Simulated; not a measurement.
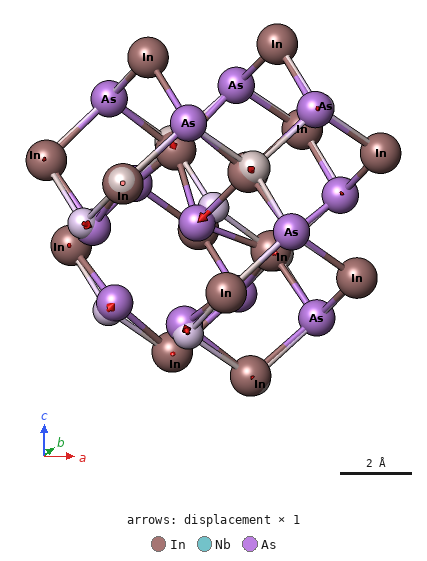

This is a relaxation of a defect cell of composition In$_{30}$NbAs$_{32}$ (cell charge +1). The starting structure is drawn faded, the final one solid; red arrows show the displacements, at their true length.

The picture is a ball-and-stick view of the atoms within 5.8 Å of the atom that moves most (axes of the cell of the calculation (origin shifted)), seen slightly off an axis.

Theory: DFT, PBEsol, PAW, plane waves. Set-up: plane-wave cutoff 420 eV; k-point mesh 1 × 1 × 1; mesh shifted by (0.25, 0.25, 0.25); collinear spin; atoms relaxed in a fixed cell; force threshold 0.03 eV/Å; at most 80 steps.

Describe the change and its energy.

Answer. After 5 geometry steps the energy has fallen by 1.718 eV per cell of the calculation. The largest force component goes from 1.2 to 0.016 eV/Å. The atom that moves furthest is an As atom (0.68 Å along [−1 −1 −1]). By element the largest moves are As 0.68 Å, In 0.27 Å, Nb 0.08 Å. The cell doesn't change. Some distances before and after: As–In 2.578 → 2.676 Å, As–In 2.572 → 2.637 Å, As–In 2.609 → 2.673 Å, As–In 2.605 → 2.653 Å. Bond angles that change, for instance: As–In–As 107.1° → 125.9°, As–In–As 107.7° → 126.0°, As–In–As 108.7° → 126.0°. The run took 12 s on 1 × NVIDIA GB200 with 8 threads of Arm Neoverse-V2, peak memory 2.4 GiB.

Limits of the set-up: the cell is charged, on a uniform background, and energies carry no finite-size correction.
